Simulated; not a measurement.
# CH$_{2}$OSn$_{2}$: what the fields show

Input file:

```
crystal:
  periodic: [false, false, false]
  atoms:
    - {symbol: C, position_ang: [-0.668069, 1.660038, -1.429872]}
    - {symbol: O, position_ang: [-1.016117, -0.914451, -0.396096]}
    - {symbol: Sn, position_ang: [0.701644, -0.103393, -1.199346]}
    - {symbol: Sn, position_ang: [-2.435657, 0.283140, -1.292980]}
    - {symbol: H, position_ang: [-0.545598, 2.474034, -2.173042]}
    - {symbol: H, position_ang: [-0.645491, 2.092794, -0.400336]}
basis:
  gaussian:
    orbitals: def2-TZVPD
hamiltonian:
  xc: {name: PBE0}
output: {forces: true, orbitals: {seedname: orbitals}}
```

Command:

```sh
dft run input.yaml --threads 1 --pin off --max-ram 2610MiB --events-out events.jsonl --progress --plain --runs-dir runs
```

Geometry: PBE-D3(BJ)/def2-SVP; core potentials replace the inner electrons of Sn.

Computed with an electronic-structure code, isolated molecule in a Gaussian basis; Kohn-Sham density functional theory, functional PBE0.

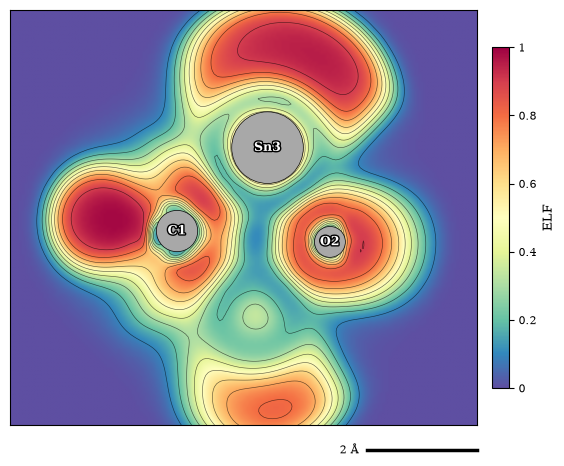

Figure 1. ELF on the plane of atoms C1, Sn3 and O2. Grey discs cover the atomic cores.

Describe what can be read from this map.

The plane passes through C, O and Sn nuclei.
Sn–O (2.06 Å): the ELF peaks at about 0.85 in the valence shell of O, 0.6 Å from its nucleus, and drops to about 0.15 between the two atoms.
C–Sn (2.24 Å): the ELF peaks at about 0.90 in the valence shell of C, 0.7 Å from its nucleus, and drops to about 0.20 between the two atoms.
The ELF also peaks beside O2, away from the bonds: lone-pair regions.

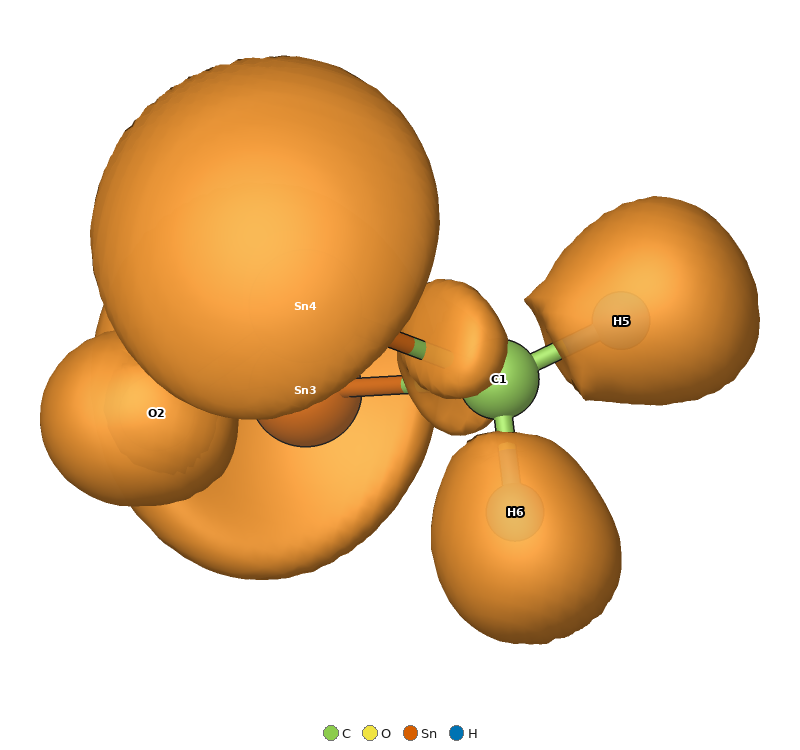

Figure 2. Isosurface of the ELF at 0.8 (orange), seen from one side. Core shells and regions of very low density are left out.

Describe the localisation domains.

At this value the surface marks out two regions around hydrogen nuclei, two lobes on Sn, pointing away from the bonds (lone pairs), one region wrapped around C (its valence shell) and one region wrapped around O (its valence shell).

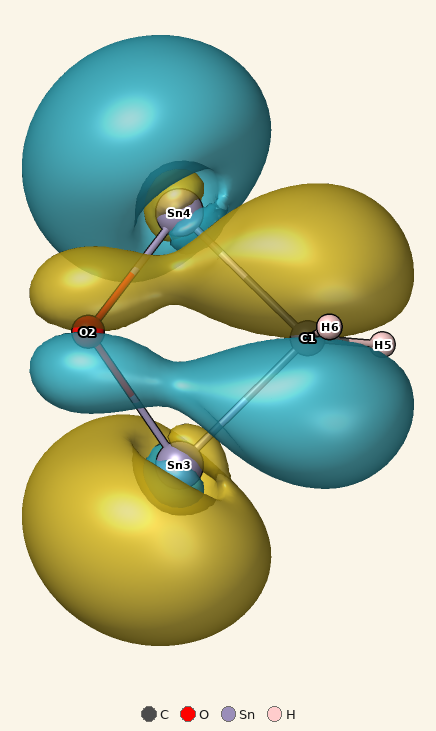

Figure 3. One frontier orbital at ±0.06 Å⁻³ᐟ² (yellow and cyan are the two phases), seen across its widest extent.

Which orbital is it: HOMO or LUMO?

The HOMO, at −5.65 eV. Its weight (Hirshfeld) is mainly on Sn4 (about 30 %), Sn3 (about 30 %), C1 (about 30 %) and O2 (about 5 %).

Run time: the run behind this (6 atoms in its input) took 30 s of wall time on one thread of Intel Xeon at 2.5 GHz (Skylake/Cascade Lake). The host was shared with other jobs. The program was a development build.
